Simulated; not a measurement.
The calculation's input:

```
crystal:
  lattice:
    - [4.66288332, 0.0, 0.0]
    - [0.0, 4.66288332, 0.0]
    - [0.0, 0.0, 8.2552718]
  atoms:
    - { symbol: Ga, position: [0.5, 0.5, 0.0] }
    - { symbol: Ge, position: [0.0, 0.0, 0.5] }
    - { symbol: Cl, position: [0.0, 0.5, 0.29635465] }
    - { symbol: Cl, position: [0.0, 0.5, 0.70364535] }
    - { symbol: Cl, position: [0.5, 0.0, 0.29635465] }
    - { symbol: Cl, position: [0.5, 0.0, 0.70364535] }
    - { symbol: Cl, position: [0.0, 0.0, 0.0] }
kpoints:
  mp_grid: { grid: [4, 4, 4] }
hamiltonian:
  xc: pbesol
scf:
  occupations: { method: fermi_dirac, width: 0.03 }
relax:
  f_tol: 0.01
  cell: {}
  max_steps: 120
output:
  write_density: true
  write_potential: true
  elf: true
  volumetric_format: npy
```

Launched as:

```sh
dft run input.yaml --threads 4 --pin off --max-ram 4608MiB --backend cpu --events-out ev --progress --plain --runs-dir out
```

Below, planes, directions and counts refer to the conventional cell (a = 4.17 Å, b = 4.17 Å, c = 9.15 Å, α = 90.00°, β = 90.00°, γ = 90.00°).

The fields are those of the run's last geometry, not of the input's.

Space group P4/mmm; a cell that goes back to a database of computed crystals (as listed there, or changed since), not necessarily the ambient phase; started from the MgPPd5-123 prototype, which need not be the ambient phase.

Theory: DFT, PBEsol, plane waves, PAW.

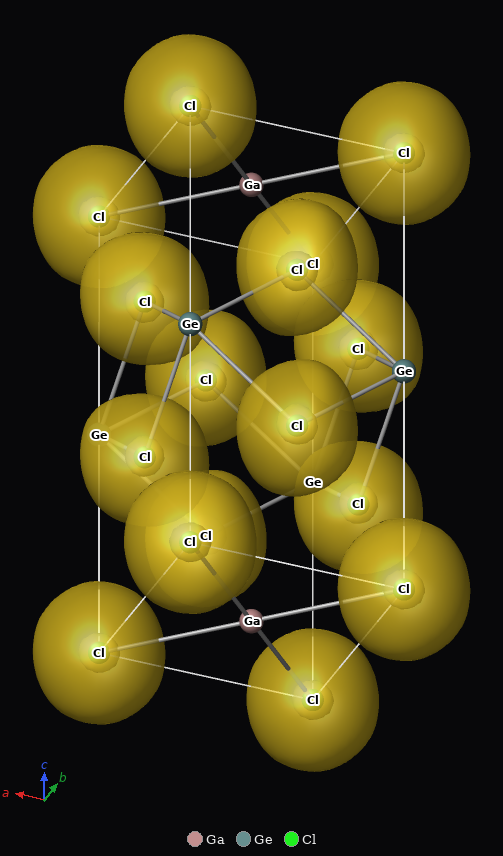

GaGeCl$_{5}$. Isosurface of the ELF at 0.65 (yellow), seen at an oblique angle. Core shells and regions of very low density are left out. Sticks mark near contacts.

Core electrons are frozen (PAW), and the valence fields are smoothed inside the atomic spheres.

Where are the electrons localised?

Answer. The surface consists of five regions wrapped around Cl (the valence shell of each), counted in one cell of 7 atoms. Any copies at cell faces, edges or corners count once. Profiles from the grid: Ge–Cl (2.65 Å): the ELF peaks at about 0.85 in the valence shell of Cl, 0.8 Å from its nucleus, and drops to about 0.30 between the two atoms. Ga–Cl (2.95 Å): the ELF peaks at about 0.85 in the valence shell of Cl, 0.8 Å from its nucleus, and drops to about 0.20 between the two atoms: no localised pair shows between them.

Cost: the PBEsol relaxation behind this (7 atoms in its input) took 35 s of wall time on 4 threads of Arm Neoverse V2, with a peak memory of 0.52 GiB. The host was shared, and the program was a development build.
